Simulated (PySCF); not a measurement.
# Excited-state calculation, with input and output: Si$_{2}$H$_{5}$

- system: Si$_{2}$H$_{5}$, multiplicity 2
- method: TDA (PBE0)/def2-TZVP, UKS (PySCF 2.14.0)

The geometry comes from this level: PBE0-D4/def2-TZVP.

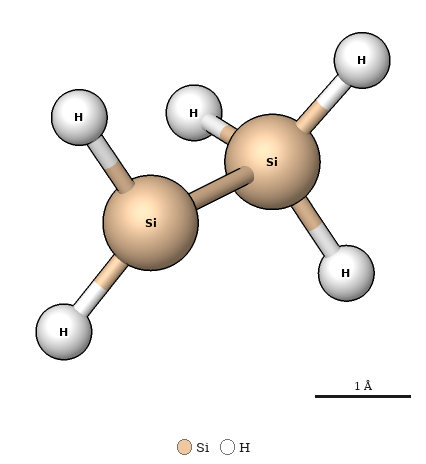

**Figure 1.** The input geometry (ball-and-stick view, seen at a tilt). Bond lengths as drawn: H–Si 1.49 Å and Si–Si 2.32 Å.

Input (calc.py):
```python
from pyscf import gto, dft, tdscf

mol = gto.M(
    atom='geometry.xyz',
    max_memory=1860,
    basis='def2-tzvp',
    spin=1,
    verbose=3,
    charge=0,
)

mf = dft.UKS(mol, xc='pbe0')
mf.conv_tol = 1e-10
mf.grids.level = 0
mf.kernel()
if not mf.converged:
    mf = mf.newton().run(mf.mo_coeff, mf.mo_occ)

energy = mf.e_tot
print('Final energy', energy)

td = mf.TDA()
td.nstates = 3
td.kernel()
td.analyze()
roots = td.e * 27.211386
osc = td.oscillator_strength()
print('state   eV      nm      f')
for i, (w, f) in enumerate(zip(roots, osc), 1):
    print('%3d %9.4f %8.1f %9.5f' % (i, w, 1239.842 / w, f))
```

File geometry.xyz:
```
7

Si    -0.209600    -1.361200    -0.191100
Si     0.357900     0.889200    -0.062000
H     -0.002600    -2.123900     1.070300
H     -1.573600    -1.624600    -0.725600
H      0.210000     1.502800    -1.408000
H     -0.495800     1.643100     0.898600
H      1.774900     1.006800     0.372200
```

Hardware: 1 thread of Intel Xeon (Granite Rapids), 96 GiB of memory available, shared host.

Launch command:
```bash
OMP_NUM_THREADS=1 python calc.py
```

What the program printed:
```
WARN: HOMO -0.17454898917866 >= LUMO -0.17454898917866

converged SCF energy = -581.696978583925  <S^2> = 0.75461793  2S+1 = 2.0046126
Final energy -581.6969785839253
Excitation energies (eV)
[4.05094857 4.69035566 5.13792994]

** Excitation energies and oscillator strengths **
state   eV      nm      f
  1    4.0509    306.1   0.00669
  2    4.6904    264.3   0.00447
  3    5.1379    241.3   0.01372
```

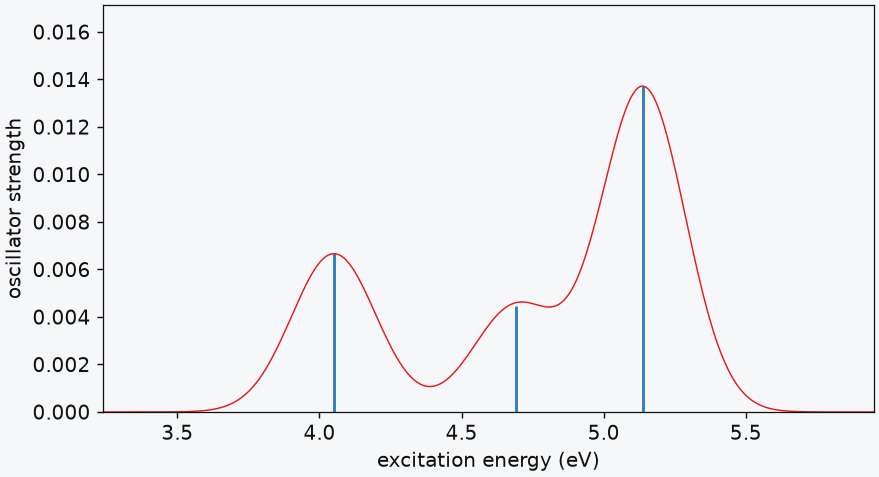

**Figure 2.** Computed excitations as sticks (degenerate states added up, dark ones marked on the axis), with a Gaussian envelope of 0.35 eV full width at half maximum, scaled to the tallest. Of the 3 states the lowest lies at 4.05 eV (f = 0.007); the strongest line is at 5.14 eV, or 241 nm (f = 0.014).

Key numbers:

```json
{"quantity": "outcome", "value": "converged"}
{"quantity": "total energy", "value": "−581.696979 hartree"}
{"quantity": "basis functions", "value": "104"}
{"quantity": "⟨S²⟩", "value": "0.755"}
{"quantity": "dipole moment", "value": "0.04 D"}
{"quantity": "lowest excitation", "value": "4.05 eV"}
{"quantity": "wall time", "value": "18 s"}
{"quantity": "peak memory", "value": "0.28 GiB"}
```
